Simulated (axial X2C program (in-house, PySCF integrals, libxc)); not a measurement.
**Run report: BkFe, relativistic diatomic calculation**

- system: BkFe, single determinant with Ω = 13/2 (not the lowest found).
- method: PBE0, two-component X2C with atomic mean-field Coulomb and Gaunt terms, Bk dyall-v3z, Fe dyall-v3z (cores contracted) (axial X2C program (in-house, PySCF integrals, libxc))

**Key numbers**

| quantity | value |
| --- | --- |
| outcome | converged |
| bond length rₑ | 2.720 Å |
| ωₑ | 125.6 cm⁻¹ |
| energy at the minimum | −33414.49561 hartree |
| depth below the fragments | −0.19 eV |
| hardware | 1 thread of Arm Neoverse N1, 98 GiB of memory available, shared host |
| wall time | 87 s |
| peak memory | 0.91 GiB |

**The input**
```
{"zs": [97, 26], "q": 0, "bas": ["dyall-v3z", "dyall-v3z"], "levels": ["PBE0", "HF", "PBE", "BLYP"], "cc": false, "r0": 2.84}
```

The line is the task of a batch: nuclear charges, charge, bases, the levels to run, a first guess of the distance and further settings. This report covers PBE0 with spin-orbit coupling. The log is that of the reference distance 2.838 Å.

Launched within a batch (the task file carries these settings):
```bash
python <driver script> task.json out
```

**The program's output**
```
two-component X2C + atomic mean field  PBE0
basis functions 321  fitting functions 1558  grid points 5804
iter        total energy     max residual
   1     -33414.485632245     7.50e-01
   2     -33414.494990565     6.85e-04
   3     -33414.494990722     4.54e-04
   4     -33414.494993250     2.06e-04
   5     -33414.494993053     2.09e-04
   6     -33414.494994086     1.92e-05
   7     -33414.494994106     4.90e-06
   8     -33414.494994108     4.26e-06
   9     -33414.494994110     2.20e-06
converged
one-electron -46203.40778813  Coulomb 12950.25193786  exact exchange -145.96081900  xc functional -448.34689603  nuclear repulsion 470.25543550  atomic mean-field constant -37.28686430
```

**The points of the curve**

```
R (Å)    E (hartree)  dipole (D; origin at the first atom, positive when the second is positive)  highest filled (eV)  lowest empty (eV)
2.469  −33414.492244                                                                       −1.92                −3.51              −2.20
2.583  −33414.494605                                                                       −2.01                −3.51              −2.21
2.668  −33414.495464                                                                       −2.07                −3.53              −2.24
2.753  −33414.495569                                                                       −2.14                −3.55              −2.27
2.838  −33414.494994                                                                       −2.21                −3.57              −2.31
2.937  −33414.493619                                                                       −2.30                −3.61              −2.35
3.037  −33414.491656                                                                       −2.38                −3.64              −2.40
3.164  −33414.488378                                                                       −2.52                −3.69              −2.48
3.321  −33414.484101                                                                       −2.69                −3.74              −2.53
```

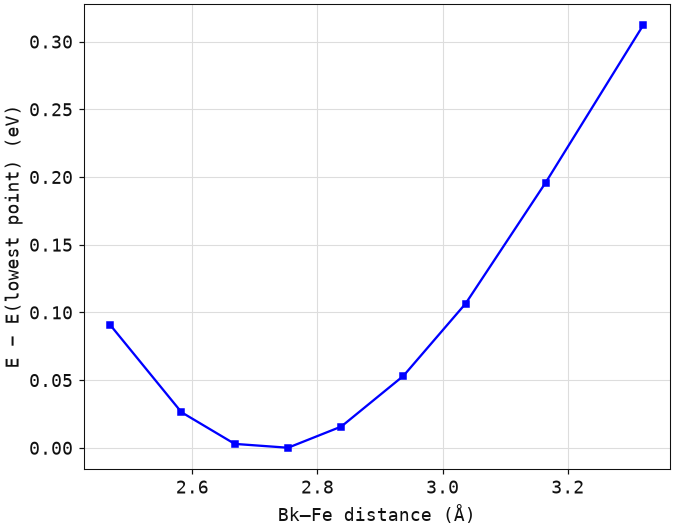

Figure 1. Energy at 9 bond lengths, for one set of occupations held fixed; the line joins the points. A polynomial of degree 6 through 9 points gives rₑ = 2.720 Å, ωₑ = 125.6 cm⁻¹, ωₑxₑ = 0.20 cm⁻¹ and Bₑ = 0.04997 cm⁻¹. The whole curve lies above Bk + Fe, so the molecule isn't bound against them at this level.

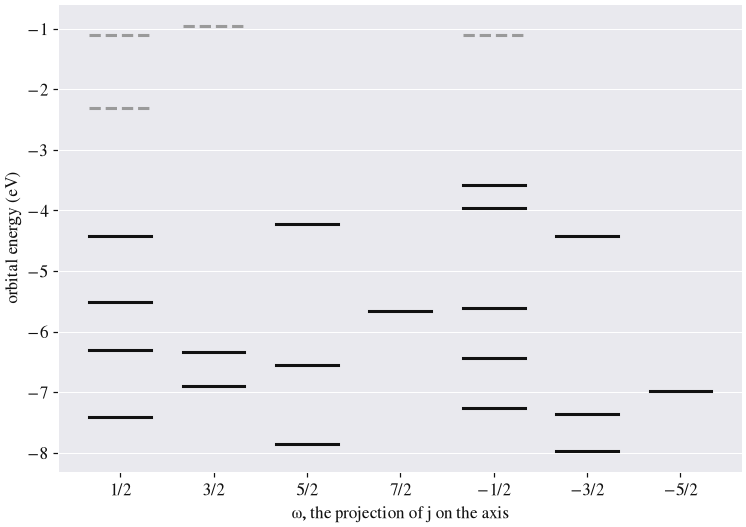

Figure 2. Orbital energies near the frontier at 2.84 Å, filled (solid) and empty (dashed). The highest filled spinor (−1/2; 33 % Bk p, 20 % Bk s) lies at −3.57 eV, the lowest empty one (1/2; 30 % Bk s, 27 % Bk p) at −2.31 eV.
